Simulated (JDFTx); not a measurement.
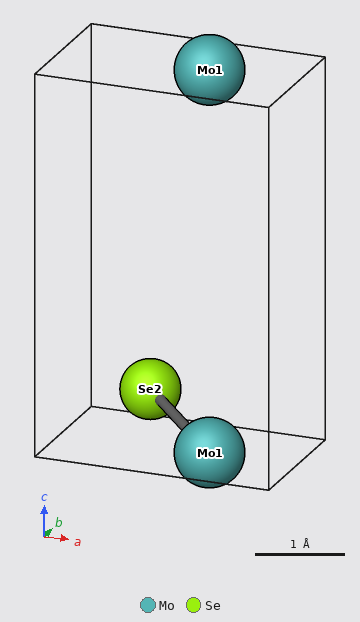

*The structure as given in the input (ball-and-stick view of the cell of the calculation, seen slightly off an axis; atoms are numbered from 1 in the order of the input). An atom can appear more than once, as a periodic image.*

## MoSe: wannier calculation

System: MoSe (2 atoms in the cell).
Method: Kohn-Sham DFT of a periodic cell, WC, unnamed-code-NC-r2SCAN, no spin polarisation (JDFTx 1.7.0 (patched build)).

The structure was built on a prototype by a generator; it need not be a known phase.

**What the program printed**
```
*************** JDFTx 1.7.0 (patched build) ***************

Input parsed successfully to the following command list (including defaults):
[... the input with its defaults ...]

---------- Setting up symmetries ----------

Found 24 point-group symmetries of the bravais lattice
Found 6 space-group symmetries with basis
Applied RMS atom displacement 3.78662e-08 bohrs to make symmetries exact.

---------- Initializing the Grid ----------
R =
[      6.55861     -3.27931            0  ]
[            0      5.67993            0  ]
[            0            0      8.26339  ]
unit cell volume = 307.831
G =
[   0.958005   0.553105         -0  ]
[          0    1.10621          0  ]
[          0         -0   0.760365  ]
Minimum fftbox size, Smin = [  60  60  72  ]
Chosen fftbox size, S = [  60  60  72  ]

---------- Initializing tighter grid for wavefunction operations ----------
R =
[      6.55861     -3.27931            0  ]
[            0      5.67993            0  ]
[            0            0      8.26339  ]
unit cell volume = 307.831
G =
[   0.958005   0.553105         -0  ]
[          0    1.10621          0  ]
[          0         -0   0.760365  ]
Minimum fftbox size, Smin = [  44  44  52  ]
Chosen fftbox size, S = [  48  48  54  ]

---------- Exchange Correlation functional ----------
Initialized LibXC exchange functional 'Wu & Cohen'
Initialized LibXC correlation functional 'Perdew, Burke & Ernzerhof'

---------- Setting up pseudopotentials ----------
Width of ionic core gaussian charges (only for fluid interactions / plotting) set to 0

Reading pseudopotential file 'pseudo/Mo.upf':
  'Mo' pseudopotential, 'R2SCAN' functional
  the unnamed code make-channels, of a published file: Generated using ONCVPSP code by D. R. Hamann
  14 valence electrons, 4 orbitals, 7 projectors, 1001 radial grid points, with lMax = 3
    4S    l: 0   occupation:  2.0   eigenvalue: -2.434133
    4P    l: 1   occupation:  6.0   eigenvalue: -1.457797
    4D    l: 2   occupation:  5.0   eigenvalue: -0.136605
    5S    l: 0   occupation:  1.0   eigenvalue: -0.147797
  NOTE: ignored section 'PP_TAUMOD'
  NOTE: ignored section 'PP_TAUATOM'
  Core radius for overlap checks: 1.58 bohrs.

Reading pseudopotential file 'pseudo/Se.upf':
  'Se' pseudopotential, 'R2SCAN' functional
  the unnamed code make-channels, of the all-electron atom
  16 valence electrons, 3 orbitals, 7 projectors, 1001 radial grid points, with lMax = 3
    4S    l: 0   occupation:  2.0   eigenvalue: -0.658826
    4P    l: 1   occupation:  4.0   eigenvalue: -0.247910
    3D    l: 2   occupation: 10.0   eigenvalue: -1.992674
  NOTE: ignored section 'PP_TAUMOD'
  NOTE: ignored section 'PP_TAUATOM'
  Core radius for overlap checks: 1.74 bohrs.

Initialized 2 species with 2 total atoms.

Folded 1 k-points by 4x4x3 to 48 k-points.

---------- Setting up k-points, bands, fillings ----------
Adding inversion symmetry to k-mesh for non-inversion-symmetric unit cell.
Reduced to 9 k-points under symmetry.
Computing the number of bands and number of electrons
Reading initial fillings from 'run.fillings'.
nElectrons:  30.000000   nBands: 37   nStates: 9

----- Setting up reduced wavefunction bases (one per k-point) -----
average nbasis = 4582.312 , ideal nbasis = 4587.155

---------- Setting up ewald sum ----------
Optimum gaussian width for ewald sums = 2.399805 bohr.
Real space sum over 1521 unit cells with max indices [  6  6  4  ]
Reciprocal space sum over 2535 terms with max indices [  6  6  7  ]

---------- Allocating electronic variables ----------
Reading eigenvalues from 'run.eigenvals'.
Initializing wave functions:  reading from 'run.wfns'

----- Initializing Supercell corresponding to k-point mesh -----
Lattice vector linear combinations in supercell:
[   4   0   0  ]
[   0   4   0  ]
[   0   0   3  ]
Supercell lattice vectors:
[  26.2345  -13.1172  0  ]
[  0  22.7197  0  ]
[  0  0  24.7902  ]

---------- Initializing Wannier Function solver ----------

Adding atomic orbitals as trial orbitals (ignoring semicore orbitals):
  Added 6 orbitals each for 1 Mo atoms.
  Added 9 orbitals each for 1 Se atoms.
  Ignored 1 semicore bands overall.
  Ignored 3 outer-p bands overall.

---------- Initializing supercell grid for Wannier functions ----------
Setting up finite difference formula on k-mesh ... found a 8 neighbour formula.
nbasis = 6569 for k = [   0.000   0.000   0.000  ]

Computing initial overlaps ... done.
WannierMinimize: Iter:   0  Omega:  7.112378447399117e+01  |grad|_K:  3.541e+00
WannierMinimize: Iter:   1  Omega:  6.493803183407852e+01  |grad|_K:  3.015e+00  alpha:  1.000e+00  linmin:  4.181e-02
WannierMinimize: Iter:   2  Omega:  6.321802569153390e+01  |grad|_K:  2.894e+00  alpha:  1.000e+00  linmin:  2.521e-01
WannierMinimize: Iter:   3  Omega:  6.201914256689779e+01  |grad|_K:  1.451e+00  alpha:  1.000e+00  linmin: -7.422e-01
WannierMinimize: Iter:   4  Omega:  6.110351138328408e+01  |grad|_K:  1.310e+00  alpha:  1.000e+00  linmin: -4.335e-01
WannierMinimize: Iter:   5  Omega:  6.006364017904995e+01  |grad|_K:  1.580e+00  alpha:  1.000e+00  linmin: -2.089e-01
WannierMinimize: Iter:   6  Omega:  5.911501038804445e+01  |grad|_K:  2.032e+00  alpha:  1.000e+00  linmin:  6.044e-02
WannierMinimize: Iter:   7  Omega:  5.855858923922485e+01  |grad|_K:  1.986e+00  alpha:  1.000e+00  linmin:  1.869e-01
WannierMinimize: Iter:   8  Omega:  5.790683629725808e+01  |grad|_K:  8.721e-01  alpha:  1.000e+00  linmin: -2.600e-01
WannierMinimize: Iter:   9  Omega:  5.760642318736092e+01  |grad|_K:  7.258e-01  alpha:  1.000e+00  linmin: -2.451e-01
[... 723 further cycles ...]
WannierMinimize: Iter: 733  Omega:  4.429238230182941e+01  |grad|_K:  1.715e-03  alpha:  1.000e+00  linmin: -2.872e-02
WannierMinimize: Iter: 734  Omega:  4.429238093477360e+01  |grad|_K:  2.322e-03  alpha:  1.000e+00  linmin: -8.508e-05
WannierMinimize: Iter: 735  Omega:  4.429237962743516e+01  |grad|_K:  1.435e-03  alpha:  1.000e+00  linmin: -7.686e-02
WannierMinimize: Iter: 736  Omega:  4.429237845566886e+01  |grad|_K:  1.210e-03  alpha:  1.000e+00  linmin: -8.769e-02
WannierMinimize: Iter: 737  Omega:  4.429237736669016e+01  |grad|_K:  1.790e-03  alpha:  1.000e+00  linmin: -3.448e-02
WannierMinimize: Iter: 738  Omega:  4.429237604147388e+01  |grad|_K:  1.640e-03  alpha:  1.000e+00  linmin: -1.889e-02
WannierMinimize: Iter: 739  Omega:  4.429237485424201e+01  |grad|_K:  1.460e-03  alpha:  1.000e+00  linmin: -4.579e-02
WannierMinimize: Iter: 740  Omega:  4.429237367027097e+01  |grad|_K:  1.378e-03  alpha:  1.000e+00  linmin: -1.662e-02
WannierMinimize: Iter: 741  Omega:  4.429237283724535e+01  |grad|_K:  1.227e-03  alpha:  1.000e+00  linmin: -7.161e-02
WannierMinimize: Iter: 742  Omega:  4.429237199152408e+01  |grad|_K:  1.133e-03  alpha:  1.000e+00  linmin: -5.910e-02
WannierMinimize: Converged (|Delta Omega|<1.000000e-06 for 2 iters).

Optimum spread:
	Omega:  4.429237199152408e+01
	OmegaI: 3.737632536387415e+01

Centers in lattice coords:
	[ 0.663899 0.34699 0.0460269 ] spread: 6.32363 bohr^2
	[ 0.66522 0.256007 0.0749417 ] spread: 3.35115 bohr^2
	[ 0.685683 0.356356 -0.0403632 ] spread: 3.74972 bohr^2
	[ 0.597237 0.265048 0.0431344 ] spread: 3.38692 bohr^2
	[ 0.677973 0.335472 -0.0445523 ] spread: 3.53465 bohr^2
	[ 0.680028 0.424433 0.0696485 ] spread: 3.69836 bohr^2
	[ 0.39082 0.713473 -0.025751 ] spread: 4.1355 bohr^2
	[ 0.393916 0.542272 0.168594 ] spread: 3.89898 bohr^2
	[ 0.394964 0.825833 0.203719 ] spread: 3.97741 bohr^2
	[ -0.0209313 0.492465 0.093244 ] spread: 3.57114 bohr^2
	[ 0.34391 0.67156 0.118722 ] spread: 0.890887 bohr^2
	[ 0.336384 0.676569 0.109303 ] spread: 1.00967 bohr^2
	[ 0.326136 0.657406 0.129049 ] spread: 1.07257 bohr^2
	[ 0.33171 0.666106 0.116843 ] spread: 0.782699 bohr^2
	[ 0.321033 0.659945 0.117578 ] spread: 0.909113 bohr^2
Dumping 'wannier.mlwfH' ... done. Relative discarded imaginary part: 8.564393e-09
Done!
```

The run was set up as follows.

**Input file**
```
lattice Hexagonal 6.5586131044 8.2633855916
coords-type Lattice
ion Mo     0.6666666700     0.3333333300     0.0254445500 1
ion Se     0.3333333300     0.6666666700     0.1184304700 1

ion-species pseudo/Mo.upf
ion-species pseudo/Se.upf
elec-cutoff 46 368
elec-ex-corr gga-x-wc gga-c-pbe
kpoint-folding 4 4 3
elec-smearing Fermi 0.00091873305
elec-n-bands 37
forces-output-coords Cartesian

wannier-initial-state run.$VAR
wannier-dump-name wannier.$VAR
wannier localizationMeasure FiniteDifference addAtomicOrbitals yes ignorePtillGroup 12 projectionThresholds 0.05 0.95 saveWfnsRealSpace no
wannier-minimize nIterations 1000 energyDiffThreshold 1e-6
```

Launch command:
```bash
wannier -c 1 -i wannier.in -o wannier.out
```

**Key numbers**

```csv
quantity,value
outcome,converged
space group (tolerance 0.01 Å),P3m1 (156)
hardware,"1 thread of Arm Neoverse V1, 24 GiB of memory available, shared host"
wall time,13 s
peak memory,0.08 GiB
```

**Remarks**

Points of doubt noted for this run: coarse mesh; may be a local minimum. The k-point mesh is coarse for a cell of this size, so the results may not be converged.
